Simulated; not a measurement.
# From PBEsol to G0W0: WSeTe/WSeTe (multilayer of trigonal-prismatic sheets)

Aim: the quasiparticle gap of WSeTe/WSeTe (multilayer of trigonal-prismatic sheets), starting from PBEsol.

Method: PBEsol, then G0W0 on it, plane waves, PAW.

### 1. The structure

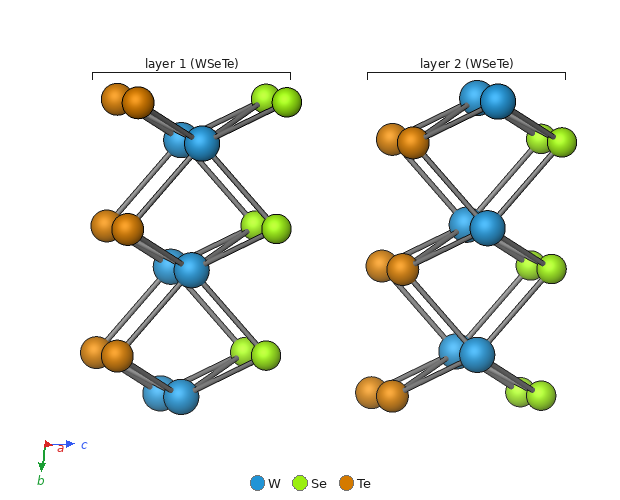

Start, viewed from the side, with the c axis across the page; tungsten blue, selenium green, tellurium orange. 2×3×1 cells are drawn.

The cell holds 6 atoms: 2 W, 2 Se and 2 Te. Cell: a = 3.435 Å, b = 3.435 Å, c = 47.500 Å, α = 90.0°, β = 90.0°, γ = 120.0°. Regions: layer 1 (WSeTe), 3 atoms (1 W, 1 Se and 1 Te); layer 2 (WSeTe), 3 atoms (1 W, 1 Se and 1 Te). Vacuum lies along c.

Structure file:

```cif
data_structure
_symmetry_space_group_name_H-M 'P 1'
_symmetry_Int_Tables_number 1
_cell_length_a 3.4350
_cell_length_b 3.4350
_cell_length_c 47.5000
_cell_angle_alpha 90.000
_cell_angle_beta 90.000
_cell_angle_gamma 120.000
_cell_volume 485.38
loop_
_atom_site_label
_atom_site_type_symbol
_atom_site_fract_x
_atom_site_fract_y
_atom_site_fract_z
_atom_site_occupancy
W1 W 0.33333 0.66667 0.42968 1
Se2 Se 0.66667 0.33333 0.46632 1
Te3 Te 0.66667 0.33333 0.39305 1
W4 W 0.66667 0.33333 0.57032 1
Se5 Se 0.33333 0.66667 0.60695 1
Te6 Te 0.33333 0.66667 0.53368 1
```

The start is a generated structure, not a measured one. At the settings of the band run the largest force is still 0.12 eV/Å. Spin-orbit coupling is left out unless a step names it. The Coulomb interaction is cut off across the vacuum.

### 2. Relaxing the structure

Gaps follow bond lengths, so the structure is brought to rest first.

This step: DFT, PBEsol-D3(BJ), plane waves, PAW; PAW set soft_1.

The input, input.yaml:

```yaml
crystal:
  lattice:
    - [3.435, 0.0, 0.0]
    - [-1.7175, 2.974797262, 0.0]
    - [0.0, 0.0, 47.5]
  atoms:
    - { symbol: W, position: [0.3333333333, 0.6666666667, 0.4296842105] }
    - { symbol: Se, position: [0.6666666667, 0.3333333333, 0.4663157894] }
    - { symbol: Te, position: [0.6666666667, 0.3333333333, 0.3930526316] }
    - { symbol: W, position: [0.6666666667, 0.3333333333, 0.5703157895] }
    - { symbol: Se, position: [0.3333333333, 0.6666666667, 0.6069473684] }
    - { symbol: Te, position: [0.3333333333, 0.6666666667, 0.5336842106] }
  periodic: [true, true, false]
kpoints:
  mp_grid: { grid: [9, 9, 1] }
hamiltonian:
  xc: pbesol
  dispersion: d3bj
  pseudopotentials: { kind: paw, paw: { folder: soft_1 }, xc_functional: pbe }
scf:
  occupations: { method: fermi_dirac, width: 0.02 }
relax:
  f_tol: 0.01
  max_steps: 100
  cell: {}
```

On the command line:

```console
dft run input.yaml --threads 4 --pin off --max-ram 17510MiB --backend cpu --events-out ev --progress --plain --runs-dir out
```

Numbers of over 12 decimals in the logs are rounded to 6 here.

The program printed:

```text
Engine: dft, aarch64-unknown-linux-gnu
Pseudopotentials: kind: paw
Pseudopotential: W, paw, valence charge 14, recommended cutoff 420 eV (normal), soft_1/W.paw
Pseudopotential: Se, paw, valence charge 16, recommended cutoff 420 eV (normal), soft_1/Se.paw
Pseudopotential: Te, paw, valence charge 16, recommended cutoff 420 eV (normal), soft_1/Te.paw
Functional definition: PBEsol
  exchange = pbesol_x
  correlation = pbesol_c
Crystal: 6 atoms, lattice volume = 485.375 Å³
Basis set: ecut = 420 eV, 9447 PW (Γ), exchange–correlation on 48×48×640 points (8 copies of the dense FFT grid, shifted against one another)
Bands: 56, of which v1, the nominal top of the filled ones, is band 46 counted from 1 (45 counted from 0)
Symmetry: 6 space group operations
Space group: P3m1 (ITA 156), of the structure as read, at distance tolerance 7.9e-5 Å
k-points: 12 of 81 (time reversal used)
Non-local potential: W, projectors of the file, l = 0: 3, l = 1: 2, l = 2: 2, l = 3: 1
Non-local potential: Se, projectors of the file, l = 0: 2, l = 1: 2, l = 2: 3, l = 3: 1
Non-local potential: Te, projectors of the file, l = 0: 2, l = 1: 2, l = 2: 2, l = 3: 1
PAW form: soft (Blöchl's): semilocal exchange-correlation on the pseudo side does not see the compensation charge
PAW frozen core: W, regenerated for the run's functional, and the local potential with it (the file was generated under x = pbe(κ = 0.804, μ = 0.219515), c = pbe(β = 0.066725))
PAW frozen core: Se, regenerated for the run's functional, and the local potential with it (the file was generated under x = pbe(κ = 0.804, μ = 0.219515), c = pbe(β = 0.066725))
PAW frozen core: Te, regenerated for the run's functional, and the local potential with it (the file was generated under x = pbe(κ = 0.804, μ = 0.219515), c = pbe(β = 0.066725))
PAW one-centre angular grid: W, 590 points (default); XC on 64 Gauss nodes
PAW one-centre angular grid: Se, 590 points (default); XC on 64 Gauss nodes
PAW one-centre angular grid: Te, 590 points (default); XC on 64 Gauss nodes
Initial density: superposition of atomic densities (neutral atoms: chi_scale 0, normalization atom)
Initial wavefunctions: pseudopotential atomic-orbital guess
Functional: x = pbesol(κ = 0.804, μ = 0.123457), c = pbesol(β = 0.046)
SCF iter   1: F=—  HF=-45171.245188 eV  |F-HF|=—  |Δ(HF+E_count)|=         —  Δρ=1.64e-2  dr2=3.16e0  ethr=3.10e-3  ⟨swp⟩=17.2  Hψ=4297  notcnv=0
preconditioner: auto → Resta (q_TF=auto, 2.068 Å⁻¹)  ε∞=2.5  [insulator: Δε(μ)=0.937 eV  Ē_g=8.278 eV  σ=0.020 eV  W_gap=1.00  n_scr=30 (ndim 8)  ℏωp=10.1 eV  f_vac=0.704  D(μ)=0.00/eV (n_scr^D=0)  ε∞_Penn≈2.5  vacuum switching on, ρ_ref=5.0e-3 e/Å³]
SCF iter   2: F=—  HF=-45170.758228 eV  |F-HF|=—  |Δ(HF+E_count)|=   4.87e-1  Δρ=1.06e-2  dr2=1.72e0  ethr=3.10e-3  ⟨swp⟩=4.1  Hψ=1271  notcnv=0  defer=29
SCF iter   3: F=—  HF=-45170.667686 eV  |F-HF|=—  |Δ(HF+E_count)|=   9.05e-2  Δρ=6.05e-3  dr2=1.38e0  ethr=1.87e-3  ⟨swp⟩=4.4  Hψ=1327  notcnv=0  defer=39
SCF iter   4: F=—  HF=-45170.560432 eV  |F-HF|=—  |Δ(HF+E_count)|=   1.07e-1  Δρ=3.03e-3  dr2=2.39e-1  ethr=1.51e-3  ⟨swp⟩=3.9  Hψ=1255  notcnv=0  defer=38
SCF iter   5: F=—  HF=-45170.539513 eV  |F-HF|=—  |Δ(HF+E_count)|=   2.09e-2  Δρ=1.40e-3  dr2=7.68e-3  ethr=2.59e-4  ⟨swp⟩=3.3  Hψ=1050  notcnv=0  defer=38
SCF iter   6: F=—  HF=-45170.539091 eV  |F-HF|=—  |Δ(HF+E_count)|=   4.22e-4  Δρ=3.00e-4  dr2=5.09e-4  ethr=8.34e-6  ⟨swp⟩=3.6  Hψ=1502  notcnv=0  defer=40
SCF iter   7: F=—  HF=-45170.539298 eV  |F-HF|=—  |Δ(HF+E_count)|=   2.07e-4  Δρ=1.78e-4  dr2=7.67e-4  ethr=5.53e-7  ⟨swp⟩=3.5  Hψ=1400  notcnv=0  defer=40
SCF iter   8: F=—  HF=-45170.539288 eV  |F-HF|=—  |Δ(HF+E_count)|=   9.97e-6  Δρ=8.28e-5  dr2=2.26e-4  ethr=5.53e-7  ⟨swp⟩=2.9  Hψ=952  notcnv=0  defer=40
SCF iter   9: F=—  HF=-45170.539293 eV  |F-HF|=—  |Δ(HF+E_count)|=   4.64e-6  Δρ=5.47e-5  dr2=5.90e-5  ethr=2.45e-7  ⟨swp⟩=2.8  Hψ=927  notcnv=0  defer=40
SCF iter  10: F=—  HF=-45170.539210 eV  |F-HF|=—  |Δ(HF+E_count)|=   8.32e-5  Δρ=1.73e-5  dr2=3.19e-6  ethr=6.42e-8  ⟨swp⟩=3.0  Hψ=941  notcnv=0  defer=40
SCF iter  11: F=—  HF=-45170.539211 eV  |F-HF|=—  |Δ(HF+E_count)|=   1.47e-6  Δρ=7.43e-6  dr2=5.63e-7  ethr=3.47e-9  ⟨swp⟩=3.8  Hψ=1122  notcnv=0  defer=40
SCF iter  12: F=—  HF=-45170.539212 eV  |F-HF|=—  |Δ(HF+E_count)|=   5.13e-7  Δρ=2.79e-6  dr2=1.98e-7  ethr=6.12e-10  ⟨swp⟩=3.4  Hψ=1095  notcnv=0  defer=40
SCF iter  13: F=—  HF=-45170.539212 eV  |F-HF|=—  |Δ(HF+E_count)|=   4.46e-8  Δρ=1.90e-6  dr2=2.03e-7  ethr=1.09e-10  ⟨swp⟩=7.2  Hψ=2680  notcnv=0
SCF iter  14: F=-45170.539212 eV  HF=-45170.539212 eV  |F-HF|=1.69e-8  |Δ(HF+E_count)|=   3.77e-9  Δρ=1.20e-6  dr2=3.57e-8  ethr=1.09e-10  ⟨swp⟩=3.9  Hψ=2227  notcnv=0
SCF 1 converged in 14 iterations: F = -45170.539212 eV  dr2 = 3.57e-8
  greatest PAW one-centre occupation: 1.000 electrons in one spin orbital (limit 2), on the Se atom at site 1 (counted from 0), in its partial waves of l = 2
relax step   1: F+E_penalty+E_count = -45170.53921157 eV  Δ(F+E_penalty+E_count) = +0.000e0 eV  max|allowed force component| = 3.095e0 eV/Å  Δτ_max = 0.0000 Å  P = -6.985 N/m  Ω = 485.375 Å³  fix = [c, alpha, beta]  reactions: c +0.000 N/m  (14 SCF iters, dr2 threshold 1.00e-7 eV, accepted)
[... from here on, the SCF cycles and remarks between the steps are left out ...]
relax step   2: F+E_penalty+E_count = -45170.49219928 eV  Δ(F+E_penalty+E_count) = +4.701e-2 eV  max|allowed force component| = 3.777e0 eV/Å  Δτ_max = 0.1947 Å  P = -2.204 N/m  Ω = 472.522 Å³  energy of the carried Pulay correction = +9.130e-4 eV  fix = [c, alpha, beta]  (13 SCF iters, dr2 threshold 6.00e-7 eV, rejected (line search))
relax step   3: F+E_penalty+E_count = -45171.02540790 eV  Δ(F+E_penalty+E_count) = -4.862e-1 eV  max|allowed force component| = 5.096e-1 eV/Å  Δτ_max = 0.0956 Å  P = -5.408 N/m  Ω = 471.699 Å³  energy of the carried Pulay correction = +9.723e-4 eV  fix = [c, alpha, beta]  reactions: c -0.000 N/m  (17 SCF iters, accepted)
relax step   4: F+E_penalty+E_count = -45171.06850629 eV  Δ(F+E_penalty+E_count) = -4.310e-2 eV  max|allowed force component| = 1.738e-1 eV/Å  Δτ_max = 0.0533 Å  P = -3.034 N/m  Ω = 467.888 Å³  energy of the carried Pulay correction = +1.248e-3 eV  fix = [c, alpha, beta]  reactions: c -0.000 N/m  (8 SCF iters, dr2 threshold 6.00e-7 eV, accepted)
relax step   5: F+E_penalty+E_count = -45171.06975983 eV  Δ(F+E_penalty+E_count) = -1.254e-3 eV  max|allowed force component| = 4.254e-1 eV/Å  Δτ_max = 0.1454 Å  P = +1.221 N/m  Ω = 452.451 Å³  energy of the carried Pulay correction = +2.389e-3 eV  fix = [c, alpha, beta]  reactions: c +0.000 N/m  (10 SCF iters, dr2 threshold 6.00e-7 eV, accepted)
relax step   6: F+E_penalty+E_count = -45171.09579812 eV  Δ(F+E_penalty+E_count) = -2.604e-2 eV  max|allowed force component| = 1.073e-2 eV/Å  Δτ_max = 0.0738 Å  P = +0.188 N/m  Ω = 457.849 Å³  energy of the carried Pulay correction = +1.986e-3 eV  fix = [c, alpha, beta]  reactions: c +0.000 N/m  (10 SCF iters, dr2 threshold 6.00e-7 eV, accepted)
relax step   7: F+E_penalty+E_count = -45171.09592349 eV  Δ(F+E_penalty+E_count) = -1.254e-4 eV  max|allowed force component| = 1.078e-3 eV/Å  Δτ_max = 0.0061 Å  P = +0.006 N/m  Ω = 458.396 Å³  energy of the carried Pulay correction = +1.945e-3 eV  fix = [c, alpha, beta]  reactions: c +0.000 N/m  (8 SCF iters, dr2 threshold 2.17e-8 eV, accepted)
relax step   8: F+E_penalty+E_count = -45171.09401739 eV  Δ(F+E_penalty+E_count) = +1.906e-3 eV  max|allowed force component| = 1.408e-3 eV/Å  Δτ_max = 0.0000 Å  P = +0.002 N/m  Ω = 458.396 Å³  fix = [c, alpha, beta]  reactions: c +0.000 N/m  stress off target by 1.90e-3 N/m on what of the cell is left free  SCF on the basis re-selected at this cell (its energy is not comparable with the rows above)  (9 SCF iters)
basis re-selected at this cell: Δ(F+E_penalty+E_count) = +1.906e-3 eV, ΔP = -0.004 N/m vs the last step (what re-selecting the basis moved, of the pressure what is left beyond the Pulay correction that the steps carried, after the strain that the cell walked since its last selection, with what the two solves' SCF thresholds leave and, on support functions, any second-order correction that the steps lacked; it is no m [...]
SCF converged after 9 iterations
Free energy (F): -45171.094017 eV
Harris-Foulkes:  -45171.094017 eV  (|F-HF|=3.49e-10)
Internal energy: -45171.094017 eV  (E = F + TS)
E sigma→0 (E₀):  -45171.094017 eV
Fermi energy:    -4.222402 eV
--- Per-component energies (eV) ---
  E_band       = -3067.071990
  E_kinetic    = 1419.220921
  E_local      = -624954.735012  (includes V_loc(G=0)·N_el)
  E_nonlocal   = -611.531859
  E_hartree    = 311717.128539
  E_xc         = -947.248991
  E_vxc        = -851.171616  (∫ρ·V_xc dr)
  E_paw        = -30264.454674  (= ΣΔE_a)
  E_vpaw       = -1503.110665  (= ΣTr[D̂ρ^β])
  E_aug_tail   = -0.000271  (compensation charges beyond the density's cutoff)
  E_ewald      = 298469.861639
  E_disp       = -2.544551  (pairwise vdW)
  E_core_change = 3.210242  (= ΣΔE_core)
  E_smearing   = -0.000000  (= −TS)
  E_closure    = -0.000000  (closes the sum)
  Σ components = -45171.094017   (vs F -45171.094017, Δ=0.00e0)
--- Forces (eV/Å), atoms counted from 1 ---
  atom   1  W      0.00000000     0.00000000    -0.00038522
  atom   2  Se     0.00000000    -0.00000000    -0.00037234
  atom   3  Te     0.00000000    -0.00000000    -0.00129528
  atom   4  W      0.00000000    -0.00000000     0.00010815
  atom   5  Se     0.00000000     0.00000000     0.00140835
  atom   6  Te     0.00000000     0.00000000     0.00053786
  max |Σ_I F_I| component: 1.51e-6 eV/Å
--- 2D stress c σ (N/m, compression-positive) ---
        0.001903       0.000000       0.000000
        0.000000       0.001903      -0.000000
        0.000000      -0.000000       0.000000
  P = ½ c Tr σ = 0.0019 N/m
--- Relaxed structure (7 steps of the walk, 6 accepted, 1 SCFs on fresh bases) ---
  F+E_penalty+E_count = -45171.09401739 eV   max|allowed force component| = 1.408e-3 eV/Å   (the final SCF, on the basis selected at the relaxed cell)
  cell:  # Å, volume = 458.3959 Å³
    - [3.338169, 0.0, 0]
    - [-1.669084, 2.890939, 0]
    - [0, 0, 47.5]
  atoms:
    - { symbol: W, position: [0.333333, 0.666667, 0.433829] }
    - { symbol: Se, position: [0.666667, 0.333333, 0.468168] }
    - { symbol: Te, position: [0.666667, 0.333333, 0.394286] }
    - { symbol: W, position: [0.666667, 0.333333, 0.569676] }
    - { symbol: Se, position: [0.333333, 0.666667, 0.603984] }
    - { symbol: Te, position: [0.333333, 0.666667, 0.530057] }
```

The job ended after 81 s (4 threads of Arm Neoverse V1, shared host; peak memory 1.1 GiB; 5.1 min of CPU time).

Step by step:

| step | energy less that of the first step (eV) | largest force component (eV/Å) | volume (Å³) |
| --- | --- | --- | --- |
| 1 | 0.0000 | 3.0953 | 485.38 |
| 2 | 0.0470 | 3.7767 | 472.52 |
| 3 | -0.4862 | 0.5096 | 471.70 |
| 4 | -0.5293 | 0.1738 | 467.89 |
| 5 | -0.5305 | 0.4254 | 452.45 |
| 6 | -0.5566 | 0.0107 | 457.85 |
| 7 | -0.5567 | 0.0011 | 458.40 |
| 8* | -0.5548 | 0.0014 | 458.40 |

Relaxation steps marked * repeat the geometry before them on a plane-wave basis chosen anew for their cell, so energy and pressure can jump there. Relaxation step 2 was tried and not accepted.

Forces are held to the 6 operations that the run works with; a distortion that breaks them can't arise in this run.

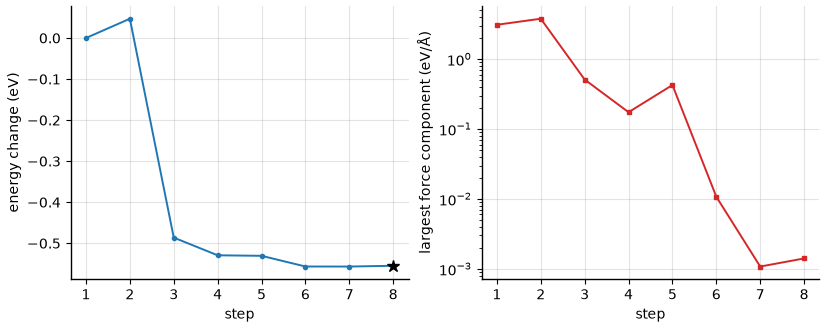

Energy and largest force along the relaxation. Stars mark steps on a basis chosen anew.

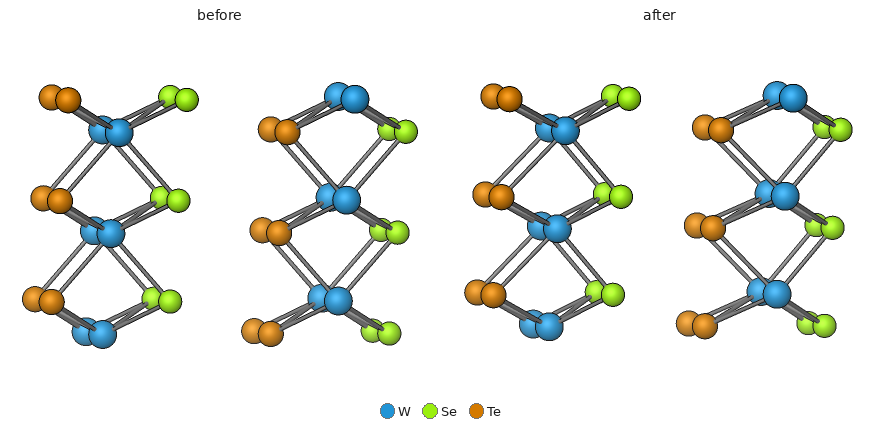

The structure before and after the relaxation, drawn at the same scale.

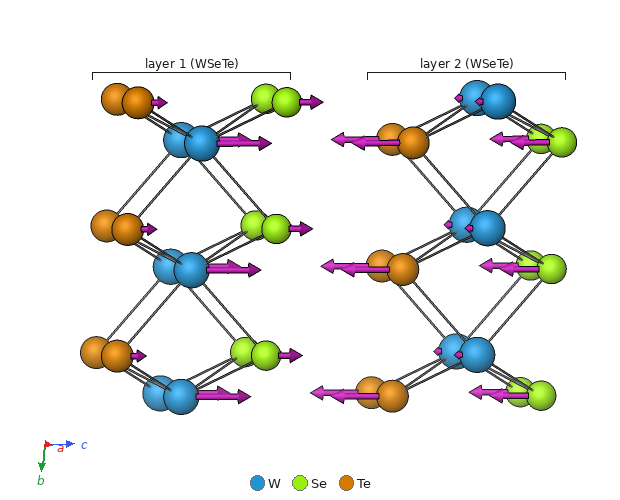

Displacements in the relaxation, exaggerated, measured against the changing cell; the longest in the cell stands for 0.20 Å. 2×3×1 cells are drawn.

| cell as run | before | after | change |
| --- | --- | --- | --- |
| a (Å) | 3.435 | 3.338 | -2.8 % |
| b (Å) | 3.435 | 3.338 | -2.8 % |

The atoms that moved most (Å, along periodic axes as changes of fractional coordinates times the final cell, across vacuum about the mean position):

| atom | dx | dy | dz | length |
| --- | --- | --- | --- | --- |
| W1 | 0.000 | 0.000 | 0.197 | 0.197 |
| Te6 | 0.000 | 0.000 | -0.172 | 0.172 |
| Se5 | 0.000 | 0.000 | -0.141 | 0.141 |
| Se2 | 0.000 | 0.000 | 0.088 | 0.088 |
| Te3 | 0.000 | 0.000 | 0.059 | 0.059 |
| W4 | 0.000 | 0.000 | -0.030 | 0.030 |

The relaxed structure:

```xyz
6
Lattice="3.3382 0.0000 0.0000 -1.6691 2.8909 0.0000 0.0000 0.0000 47.5000" Properties=species:S:1:pos:R:3
W     0.0000    1.9273   20.6069
Se    1.6691    0.9636   22.2380
Te    1.6691    0.9636   18.7286
W     1.6691    0.9636   27.0596
Se    0.0000    1.9273   28.6892
Te    0.0000    1.9273   25.1777
```

[end of part 1 of 2]

[Paths, hosts, dates, memory and timing lines, banners, echoed tables and standing remarks are left out of the program output.]

[Logs are printed without paths, hosts, clocks, repeated set-up lines and the standing remarks that a program may print on its own settings, such as how far it seeks lower states.]

[Runs of the session that timed out or met a known fault of the program may be left out.]

[Cells called generated may have been cut or substituted from an entry of the Crystallography Open Database or the Materials Project.]

[Hosts, paths, dates, database ids (printed as entryN), source tags and the programs' standing remarks are cut or masked in the printed files.]
